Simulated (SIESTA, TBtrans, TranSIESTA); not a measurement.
# Transport through Ag chain with one bond drawn out by 0.3 Å, first of a series, part 2 of 5

How does the conductance change along a series of junctions, the first being Ag chain with one bond drawn out by 0.3 Å? The current runs along the third cell vector; the first and last atoms are layers of the leads.

SIESTA 5.4.2, TranSIESTA 5.4.2 and TBtrans 5.4.2; PBEsol, numerical atomic orbitals (DZP), PseudoDojo norm-conserving files converted to PSML; Green functions with half-infinite leads (the session's first sound run).

So far. Step 2 (The electrode): SIESTA lists orbital radii in bohr. The longest on the lead's atoms, 6.83 bohr, is 3.61 Å, so two such orbitals overlap up to 7.23 Å; the nearest atoms of layers two apart are 10.64 Å apart. The projectors of the pseudopotentials let the Hamiltonian reach a little farther than the overlap. Step 3 (Self-consistent junction, 0 V, case stretch 0.3 Å): The open region is not held to a fixed charge; it ends 0.0077 electron under neutrality, which is small.

### 4. T(E) at 0 V, case stretch 0.3 Å

This step: PBEsol, numerical atomic orbitals (DZP), PseudoDojo norm-conserving files converted to PSML; open system by non-equilibrium Green functions (TBtrans 5.4.2).

With the Hamiltonian fixed, the transmission follows on an energy grid along the real axis; no further self-consistency is needed.

Input file TBT.fdf:

```
TS.Voltage 0 eV
%block TBT.k
  1 0 0 0.0
  0 1 0 0.0
  0 0 1 0.0
%endblock TBT.k
%block TBT.Contour.line
  from -2.0125 eV to 2.0125 eV
  delta 0.025 eV
  method mid-rule
%endblock TBT.Contour.line
TBT.T.Bulk true
TBT.DOS.Gf true
TBT.T.Eig 3
TBT.Elecs.Eta 0.0001 eV
TBT.DOS.A true
TBT.Current.Orb true
%include DEV.fdf
```

The run is started by

```sh
$ OMP_NUM_THREADS=1 mpirun -n 4 tbtrans TBT.fdf > s0.tbt0.out
```

Output:

```text
[set-up: chosen lines alone; mixer, timer, moment and ruler lines and repeats of a warning are left out throughout]
                           *  WELCOME TO TBtrans  *
reinit: Reading from file TBT.fdf
reinit: System Label: DEV
tbt: Number of transport k-points = 1
tbt: Electronic temperature (reference)             =  300.0000 K
tbt: No applied bias
tbt:           >> Electrodes <<
tbt: >> Left
tbt:   Chemical shift                               =    0.000000 eV
tbt:   Electronic temperature                       =  300.000000 K
tbt:   Electrode self-energy imaginary Eta          =  0.1000E-03 eV
tbt: >> Right
tbt:   Chemical shift                               =    0.000000 eV
tbt:   Electronic temperature                       =  300.000000 K
tbt:   Electrode self-energy imaginary Eta          =  0.1000E-03 eV
ts:              >> TBtrans contour <<
 Left principal cell is perfect!
 Right principal cell is perfect!
Region (4): [A]-device
  [ 4 -- 7 ]
  [ 1 -- 3 ]
  [ 4 -- 5 ]
  [ 8 -- 10 ]
  [ 6 -- 7 ]
Region (3): [TRI] device region
tbt: [memory] sum of electrode and sparse: 625.344 kB
tbt: Estimated file size of DEV.TBT.nc: 2.626 MB
[...]
Currents (ensure entire Fermi function window):
Left -> Right, V [V] / I [A]:  0.00000     V /  0.00000     A
Left -> Right, V [V] / P [W]:  0.00000     V /  0.00000     W
```

It took 1.5 s on 4 MPI ranks of Arm Neoverse V1, shared host; peak memory 0.18 GiB.

This step gave:

| Item | Value |
| --- | --- |
| transmission at the Fermi level | 0.9783 |
| open channels of the lead | 0.9996 |
| conductance | 0.9783 G₀ |
| thermopower | -0.1467 μV/K |

One spin; set to 0 where a lead has no channel. Transmission against energy, zero at the Fermi level:

| energy (eV) | transmission |
| --- | --- |
| -2.000 | 2.18 |
| -1.800 | 2.18 |
| -1.600 | 1.69 |
| -1.400 | 0 |
| -1.200 | 0 |
| -1.000 | 0.588 |
| -0.800 | 0.875 |
| -0.600 | 0.939 |
| -0.400 | 0.963 |
| -0.200 | 0.973 |
| 0.000 | 0.978 |
| 0.200 | 0.981 |
| 0.400 | 0.983 |
| 0.600 | 0.985 |
| 0.800 | 0.986 |
| 1.000 | 0.987 |
| 1.200 | 0.989 |
| 1.400 | 0.990 |
| 1.600 | 0.991 |
| 1.800 | 0.993 |
| 2.000 | 0.995 |

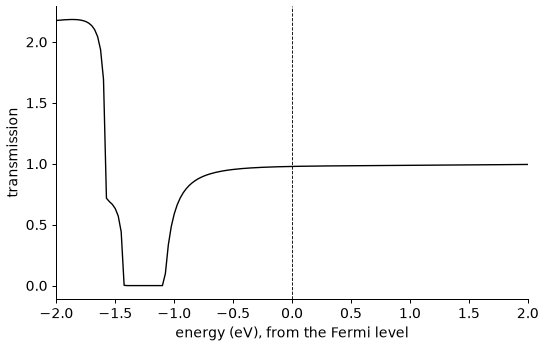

Transmission, plotted against energy.

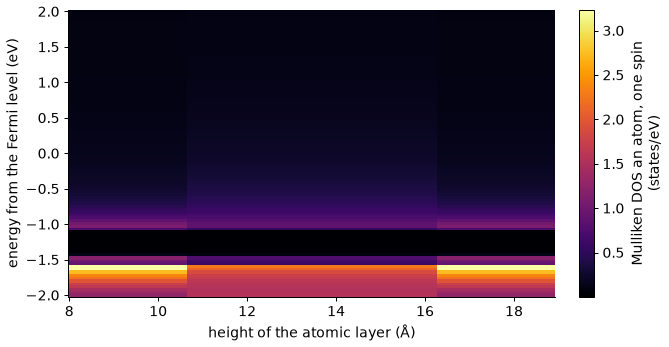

Mulliken DOS an atom, one spin over height of the atomic layer and energy from the Fermi level.

One spin. Open channels of the lead against energy, zero at the Fermi level:

```csv
energy (eV),open channels of the lead
-2.000,3.00
-1.500,0.999
-1.000,0.998
-0.500,0.999
0.000,1.000
0.500,1.000
1.000,1.000
1.500,1.000
2.000,1.000
```

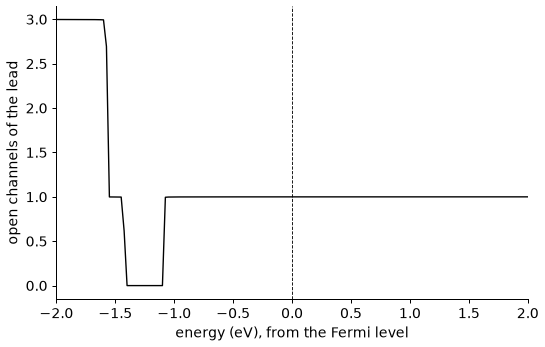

Open channels of the lead against energy.

The density of states, device has structure finer than the step of the table below, so its rows give means over 0.2 eV, whole bins alone (the curve runs from -2 to 2 eV). Peaks (eV: height): -1.60: 11.6, -1.02: 3.96.

One spin; device region. The density of states, device by energy, zero at the Fermi level; means over each step:

```
energy (eV)  density of states, device (states/eV)
       -1.8                                   7.27
       -1.6                                   7.26
       -1.4                                   1.29
       -1.2                                 7.1e-4
       -1.0                                   3.20
       -0.8                                   2.28
       -0.6                                   1.51
       -0.4                                   1.14
       -0.2                                  0.922
        0.0                                  0.788
        0.2                                  0.696
        0.4                                  0.630
        0.6                                  0.580
        0.8                                  0.542
        1.0                                  0.512
        1.2                                  0.488
        1.4                                  0.468
        1.6                                  0.452
        1.8                                  0.439
```

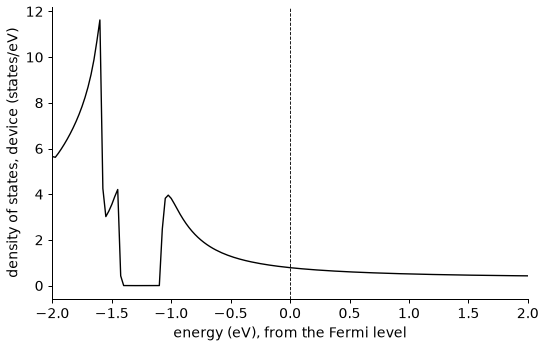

Density of states, device, plotted against energy.

The eigenchannel transmission by energy, zero at the Fermi level:

```csv
energy (eV),channel 1,channel 2,channel 3
-2.0000,0.787,0.695,0.695
-1.7500,0.756,0.706,0.706
-1.5000,0.632,7.6e-9,7.6e-9
-1.2500,5.8e-10,2.5e-11,2.5e-11
-1.0000,0.588,4.5e-12,2.2e-12
-0.7500,0.899,2.1e-12,2.4e-13
-0.5000,0.953,2.1e-12,6.2e-14
-0.2500,0.971,2.1e-12,2.3e-14
0.0000,0.978,2.1e-12,1.1e-14
0.2500,0.982,2.0e-12,0
0.5000,0.984,2.0e-12,0
0.7500,0.986,2.0e-12,0
1.0000,0.987,1.9e-12,0
1.2500,0.989,1.9e-12,0
1.5000,0.991,1.9e-12,0
1.7500,0.993,1.8e-12,1.4e-14
2.0000,0.995,1.8e-12,2.7e-14
```

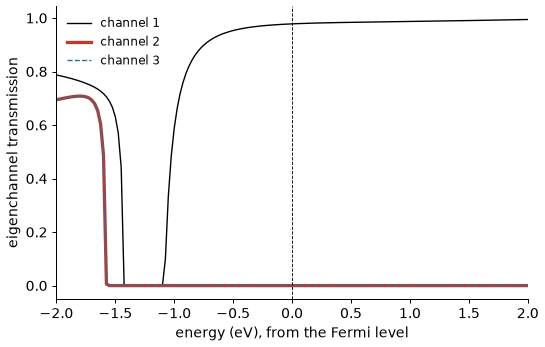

Eigenchannel transmission against energy.

The conductance is 0.978 G0. At the Fermi level one eigenchannel carries it, with T = 0.98. By hand: With G0 = 2e²/h = 77.48 µS, G = 0.978 × 77.48 µS = 75.8 µS, a resistance of 13.2 kΩ. The shot noise follows from the channels: F = ΣT(1 − T)/ΣT = 0.0212 / 0.978 = 0.022.

### 5. The open system under bias, case stretch 0.3 Å

This step: PBEsol, numerical atomic orbitals (DZP), PseudoDojo norm-conserving files converted to PSML; open system by non-equilibrium Green functions (TranSIESTA 5.4.2).

The lower lead's level is set to +0.25 eV and the upper one's to -0.25 eV. The run starts from the density of the voltage before, since a large jump in bias often fails to converge.

Input file DEV.fdf:

```
SystemLabel DEV
NumberOfAtoms 10
NumberOfSpecies 1
%block ChemicalSpeciesLabel
  1 47 Ag
%endblock ChemicalSpeciesLabel
LatticeConstant 1.0 Ang
%block LatticeVectors
  9.000000 0.000000 0.000000
  0.000000 9.000000 0.000000
  0.000000 0.000000 26.900000
%endblock LatticeVectors
AtomicCoordinatesFormat Ang
%block AtomicCoordinatesAndAtomicSpecies
  4.500000 4.500000 1.330000 1
  4.500000 4.500000 3.990000 1
  4.500000 4.500000 6.650000 1
  4.500000 4.500000 9.310000 1
  4.500000 4.500000 11.970000 1
  4.500000 4.500000 14.930000 1
  4.500000 4.500000 17.590000 1
  4.500000 4.500000 20.250000 1
  4.500000 4.500000 22.910000 1
  4.500000 4.500000 25.570000 1
%endblock AtomicCoordinatesAndAtomicSpecies
XC.Functional GGA
XC.Authors PBEsol
PAO.BasisSize DZP
PAO.EnergyShift 0.01 Ry
PAO.SplitNorm 0.15
Mesh.Cutoff 300 Ry
ElectronicTemperature 300 K
Spin non-polarized
MaxSCFIterations 120
SCF.MustConverge true
SCF.DM.Tolerance 0.002
SCF.H.Tolerance 0.03 eV
TS.SCF.DM.Tolerance 0.0001
TS.SCF.H.Tolerance 3.675e-04 Ry
SCF.Mixer.Method Pulay
SCF.Mixer.Weight 0.1
SCF.Mixer.History 4
WriteMullikenPop 1
%block kgrid.MonkhorstPack
  1 0 0 0.0
  0 1 0 0.0
  0 0 6 0.0
%endblock kgrid.MonkhorstPack
%block TS.Elecs
  Left
  Right
%endblock TS.Elecs
%block TS.Elec.Left
  HS ELEC.TSHS
  DM-init bulk
  chemical-potential Left
  semi-inf-direction -A3
  electrode-position 1
  bulk true
  Eta 0.0001 eV
  Out-of-core true
  tbt.Out-of-core false
%endblock TS.Elec.Left
%block TS.Elec.Right
  HS ELEC.TSHS
  DM-init bulk
  chemical-potential Right
  semi-inf-direction +A3
  electrode-position end -1
  bulk true
  Eta 0.0001 eV
  Out-of-core true
  tbt.Out-of-core false
%endblock TS.Elec.Right
%block TS.ChemPots
  Left
  Right
%endblock TS.ChemPots
%block TS.ChemPot.Left
  mu V/2
  contour.eq
    begin
      C-Left
      T-Left
    end
%endblock TS.ChemPot.Left
%block TS.Contour.C-Left
  part circle
  from -110.0 eV + V/2 to -10 kT + V/2
  points 40
  method g-legendre
%endblock TS.Contour.C-Left
%block TS.Contour.T-Left
  part tail
  from prev to inf
  points 10
  method g-fermi
%endblock TS.Contour.T-Left
%block TS.ChemPot.Right
  mu -V/2
  contour.eq
    begin
      C-Right
      T-Right
    end
%endblock TS.ChemPot.Right
%block TS.Contour.C-Right
  part circle
  from -110.0 eV - V/2 to -10 kT - V/2
  points 40
  method g-legendre
%endblock TS.Contour.C-Right
%block TS.Contour.T-Right
  part tail
  from prev to inf
  points 10
  method g-fermi
%endblock TS.Contour.T-Right
TS.Elecs.Neglect.Principal true
TS.Contours.Eq.Pole 2.5 eV
%block TS.Contours.nEq
  neq
%endblock TS.Contours.nEq
%block TS.Contour.nEq.neq
  part line
  from -|V|/2 - 5 kT to |V|/2 + 5 kT
  delta 0.02 eV
  method mid-rule
%endblock TS.Contour.nEq.neq
SaveElectrostaticPotential true
DM.UseSaveDM true
SolutionMethod transiesta
TS.Voltage 0.5 eV
TS.SCF.dQ.Converge false
TS.Contours.nEq.Eta 0.005 eV
```

The run is started by

```sh
$ OMP_NUM_THREADS=1 mpirun -n 4 siesta DEV.fdf > s0.scf0.5.out
```

Output:

```text
[set-up: chosen lines alone; mixer, timer, moment and ruler lines and repeats of a warning are left out throughout]
                           *  WELCOME TO SIESTA  *
reinit: Reading from file DEV.fdf
reinit: System Label: DEV
Semicore shell(s) with  8 electrons included in the valence for Ag
# WARNING: This information might be incomplete!
siesta: System type = chain
initatomlists: Number of atoms, orbitals, and projectors:     10   190   180
redata: Spin configuration                          = none
redata: Mesh Cutoff                                 =   300.0000 Ry
redata: Max. number of SCF Iter                     =      120
Total number of electrons:   190.000000
siesta: k-grid: Number of k-points = 4
ts: Voltage                                         =    0.5000 Volts
ts: Electronic temperature                          =  300.000000 K
ts: Solution method                                 =    BTD
ts:           >> Electrodes <<
ts: >> Left
ts:   Semi-infinite direction for electrode         = negative wrt. E3
ts:   Chemical shift                                =    0.250000 eV
ts:   Electronic temperature                        =  300.000000 K
ts:   Bulk H, S in electrode region                 =    T
ts: >> Right
ts:   Semi-infinite direction for electrode         = positive wrt. E3
ts:   Chemical shift                                =   -0.250000 eV
ts:   Electronic temperature                        =  300.000000 K
ts:   Bulk H, S in electrode region                 =    T
ts:            >> Residual contour <<
ts:    Number of poles                              =   16
ts:    Number of poles                              =   16
ts:          >> Equilibrium contour <<
ts:         >> non-Equilibrium contour <<
 Left principal cell is perfect!
 Right principal cell is perfect!
Attempting to read DM, EDM from TSDE file... Succeeded...
                     *  WELCOME TO TRANSIESTA  *
InitMesh: MESH = 96 x 96 x 288 = 2654208
InitMesh: Mesh cutoff (required, used) =   300.000   314.456 Ry
[...]
transiesta: Charge distribution, target =    190.00000
Total charge                  [Q]  :    189.99228
Device                        [D]  :     75.64499
Left                          [E1] :    56.63947
Left                 / device [C1] :     0.35390
Right                         [E2] :    56.63947
Right                / device [C2] :     0.35390
Other                         [O]  :      0.36053
Excess charge                [dQ]  : -7.72122E-03
ts-q:         D        E1        C1        E2        C2         dQ
ts-q:    75.614    56.639     0.354    56.639     0.336 -0.560E-01
[...]
iscf     Eharris(eV)        E_KS(eV)     FreeEng(eV)     dDmax    Ef(eV) dHmax(eV)
ts-scf:    1   -50463.592298   -50463.925038   -50463.925038  0.107788 -4.316025  0.311023
ts-q:    75.652    56.639     0.355    56.639     0.343 -0.100E-01
ts-scf:    2   -50464.469565   -50464.195908   -50464.195908  0.013381 -4.316025  0.110065
ts-q:    75.648    56.639     0.354    56.639     0.345 -0.143E-01
ts-scf:    3   -50464.157771   -50464.177041   -50464.177041  0.002715 -4.316025  0.083251
ts-q:    75.647    56.639     0.351    56.639     0.349 -0.133E-01
ts-scf:    4   -50464.209440   -50464.193145   -50464.193145  0.003506 -4.316025  0.021035
ts-q:    75.647    56.639     0.351    56.639     0.349 -0.132E-01
ts-scf:    5   -50464.190805   -50464.191978   -50464.191978  0.000941 -4.316025  0.013347
ts-q:    75.647    56.639     0.351    56.639     0.349 -0.135E-01
ts-scf:    6   -50464.184236   -50464.188125   -50464.188125  0.001211 -4.316025  0.006279
ts-q:    75.647    56.639     0.351    56.639     0.349 -0.134E-01
ts-scf:    7   -50464.188659   -50464.188383   -50464.188383  0.000296 -4.316025  0.003074
ts-q:    75.647    56.639     0.351    56.639     0.349 -0.134E-01
ts-scf:    8   -50464.187732   -50464.188061   -50464.188061  0.000343 -4.316025  0.001756
ts-q:    75.647    56.639     0.351    56.639     0.349 -0.133E-01
ts-scf:    9   -50464.186946   -50464.187506   -50464.187506  0.000341 -4.316025  0.000729
ts-q:    75.647    56.639     0.351    56.639     0.349 -0.134E-01
ts-scf:   10   -50464.186483   -50464.186996   -50464.186996  0.000057 -4.316025  0.000520
SCF Convergence by DM+H criterion
max |DM_out - DM_in|         :     0.0000569550
max |H_out - H_in|      (eV) :     0.0005199582
     Q(TS) - Q(dev)          :    -0.0133620916
SCF cycle converged after 10 iterations
[...]
siesta: E_KS(eV) =           -42110.4694
[...]
Max    0.410123    constrained
[...]
Max    0.410123    constrained
[...]
transiesta: Charge distribution, target =    190.00000
Total charge                  [Q]  :    189.98664
Device                        [D]  :     75.64713
Left                          [E1] :    56.63947
Left                 / device [C1] :     0.35067
Right                         [E2] :    56.63947
Right                / device [C2] :     0.34936
Other                         [O]  :      0.36053
Excess charge                [dQ]  : -1.33621E-02
[...]
siesta: Final energy (eV):
siesta:  Band Struct. =   -6058.174589
siesta:       Kinetic =   14517.920169
siesta:       Hartree =   31146.684373
siesta:         Edftu =       0.000000
siesta:       Eso     =       0.000000
siesta:    Ext. field =       0.000000
siesta:         Exch. =   -5891.575336
siesta:         Corr. =    -367.105163
siesta:     Bulk bias =       0.000000
siesta:   Exch.-corr. =   -6258.680500
siesta:  Ion-electron =  -77609.409965
siesta:       Ion-ion =   -3906.983458
siesta:       Ekinion =       0.000000
siesta: D3 dispersion =       0.000000
siesta:         Total =  -42110.469381
ts:         E-dN  =      -0.037886
ts:     Band Stru =   -2422.821957
ts:       Kinetic =    5809.585740
ts:      Ion-elec =  -77254.793152
ts:         Total =  -50464.186996
siesta:         Fermi =      -4.316025
siesta: Atomic forces (eV/Ang):
siesta:      1    0.000000    0.000000   -0.092901
siesta:      2    0.000000    0.000000    0.104166
siesta:      3   -0.000000   -0.000000    0.305281
siesta:      4   -0.000000    0.000000   -0.321666
siesta:      5    0.000000    0.000000    0.248421
siesta:      6   -0.000000   -0.000000   -0.263343
siesta:      7    0.000000    0.000000   -0.410123
siesta:      8    0.000000    0.000000    0.323515
siesta:      9   -0.000000    0.000000    0.119035
siesta:     10   -0.000000    0.000000   -0.121204
siesta: ----------------------------------------
siesta:    Tot    0.000000    0.000000   -0.108820
[...]
WARNING: BASIS_ENTHALPY and BASIS_HARRIS_ENTHALPY files are deprecated. They will be removed in future releases.
[...]
Mulliken Atomic Populations:
Atom #   charge [q] valence [e]  Species
     1     0.000000   19.000000  Ag
     2    -0.000428   19.000428  Ag
     3     0.005354   18.994646  Ag
     4    -0.012312   19.012312  Ag
     5     0.013201   18.986799  Ag
     6     0.023518   18.976482  Ag
     7    -0.021555   19.021555  Ag
     8     0.005131   18.994869  Ag
     9     0.000454   18.999546  Ag
    10    -0.000000   19.000000  Ag
--------------------
 Total     0.013362
[...]
dhscf: Vacuum level (max, mean) =    0.299236    0.021800 eV
[...]
Job completed
Job completed
```

Wall time 10 s (4 MPI ranks); peak memory 0.96 GiB.

This step gave:

| Quantity | Value |
| --- | --- |
| excess charge of the open region | -0.0134 e |

Electrostatic, mean over the points within 1.5 Å of the atoms' projections. Table of potential energy less that at 0 V, bias 0.5 V by z:

| z (Å) | potential energy less that at 0 V, bias 0.5 V (eV) |
| --- | --- |
| 0 | 0.250 |
| 2 | 0.218 |
| 4 | 0.186 |
| 6 | 0.165 |
| 8 | 0.114 |
| 10 | 0.0142 |
| 12 | -0.00508 |
| 14 | -0.0416 |
| 16 | -0.0300 |
| 18 | -0.0837 |
| 20 | -0.203 |
| 22 | -0.190 |
| 24 | -0.210 |
| 26 | -0.238 |

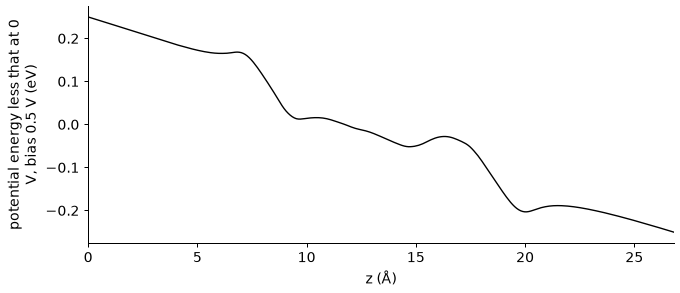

Potential energy less that at 0 V, bias 0.5 V against z.

The open region is not held to a fixed charge; it ends 0.013 electron under neutrality, which is small. Over a third of the bias falls in the electrode layers or within 2 Å of them; a longer scattering region was not tried.

### 6. Transmission and current under bias, case stretch 0.3 Å

This step: PBEsol, numerical atomic orbitals (DZP), PseudoDojo norm-conserving files converted to PSML; open system by non-equilibrium Green functions (TBtrans 5.4.2).

The transmission is formed anew from the Hamiltonian under bias, and the current is its integral weighted by the difference of the leads' Fermi functions.

Edit TBT.fdf of step 4 so:

```diff
@@ -1,2 +1,2 @@
-TS.Voltage 0 eV
+TS.Voltage 0.5 eV
 %block TBT.k
```

The run is started by

```sh
$ OMP_NUM_THREADS=1 mpirun -n 4 tbtrans TBT.fdf > s0.tbt0.5.out
```

Output:

```text
[set-up: chosen lines alone; mixer, timer, moment and ruler lines and repeats of a warning are left out throughout]
                           *  WELCOME TO TBtrans  *
reinit: Reading from file TBT.fdf
reinit: System Label: DEV
tbt: Number of transport k-points = 1
tbt: Electronic temperature (reference)             =  300.0000 K
tbt: Voltage                                        =    0.5000 Volts
tbt:           >> Electrodes <<
tbt: >> Left
tbt:   Chemical shift                               =    0.250000 eV
tbt:   Electronic temperature                       =  300.000000 K
tbt:   Electrode self-energy imaginary Eta          =  0.1000E-03 eV
tbt: >> Right
tbt:   Chemical shift                               =   -0.250000 eV
tbt:   Electronic temperature                       =  300.000000 K
tbt:   Electrode self-energy imaginary Eta          =  0.1000E-03 eV
ts:              >> TBtrans contour <<
 Left principal cell is perfect!
 Right principal cell is perfect!
Region (4): [A]-device
  [ 4 -- 7 ]
  [ 1 -- 3 ]
  [ 4 -- 5 ]
  [ 8 -- 10 ]
  [ 6 -- 7 ]
Region (3): [TRI] device region
tbt: [memory] sum of electrode and sparse: 625.344 kB
tbt: Estimated file size of DEV.TBT.nc: 2.626 MB
[...]
Currents (ensure entire Fermi function window):
Left -> Right, V [V] / I [A]: 0.500000     V / 0.188407E-04 A
Left -> Right, V [V] / P [W]: 0.500000     V / -.468662E-05 W
```

Run time: 1.6 s. Hardware: 4 MPI ranks; peak memory 0.19 GiB.

This step gave:

```
transmission at the Fermi level : 0.9740
current                         : 3.77e-5 A, both spins
```

One spin; bias 0.5 V; set to 0 where a lead has no channel. The transmission by energy, zero at the mean Fermi level:

```csv
energy (eV),transmission
-2.000,2.09
-1.800,0.765
-1.600,0
-1.400,0
-1.200,0.00152
-1.000,0
-0.800,0.683
-0.600,0.903
-0.400,0.944
-0.200,0.961
0.000,0.974
0.200,0.982
0.400,0.986
0.600,0.988
0.800,0.988
1.000,0.989
1.200,0.989
1.400,0.990
1.600,0.991
1.800,0.993
2.000,0.994
```

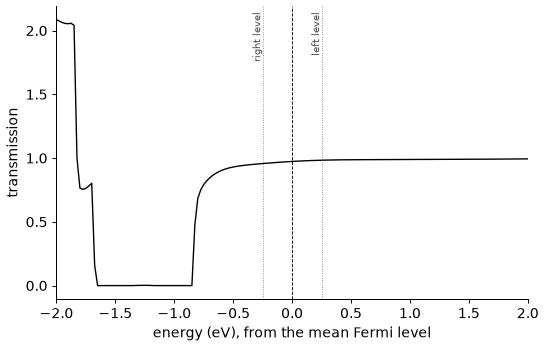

Transmission, plotted against energy.

The current is 37.7 μA for both spins, so I/V is 0.973 G0. TBtrans prints one spin, half of that. By hand: Landauer's sum over the window from -0.25 to 0.25 eV: T at five even points is 0.957, 0.966, 0.974, 0.980, 0.984, Simpson's rule gives a mean of 0.973, and I ≈ 77.48 µS × 0.973 × 0.5 V = 37.7 μA, with sharp Fermi edges.

(Continued in part 3 of 5.)

[Logs are printed without paths, hosts, clocks, repeated set-up lines and the standing remarks that a program may print on its own settings, such as how far it seeks lower states.]

[Hosts, paths, dates, database ids (printed as entryN), source tags and the programs' standing remarks are cut or masked in the printed files.]

[The hand estimate by Mott's formula is printed only where it lies within 25 % of the full integral.]
